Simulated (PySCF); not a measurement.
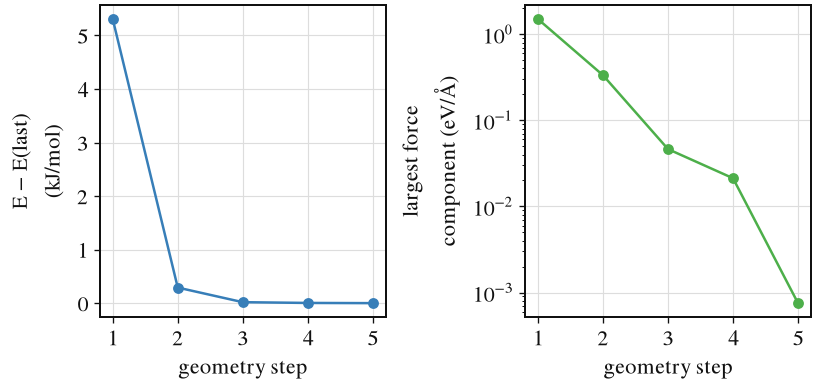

History of a geometry optimisation. The start has point group C2v, which is kept. A held symmetry can leave a saddle point.

System: CoS$_{2}$ molecule (charge +1).
Method: RKS-based PBE0, Co def2-TZVP, S def2-TZVP; non-relativistic Hamiltonian; density fitting in PySCF.

How did it end, and what did it gain?

Answer. The optimisation met its thresholds at geometry 5, counting the start as the first. The energy fell by about 5.3 kJ/mol from the first step to the last. The largest force component goes from about 1.5 eV/Å at the start to 8 × 10⁻⁴ eV/Å at the end.

Timing: the PySCF run behind this (3 atoms in its input) took 5 s (wall time) on 4 threads (processor not recorded).
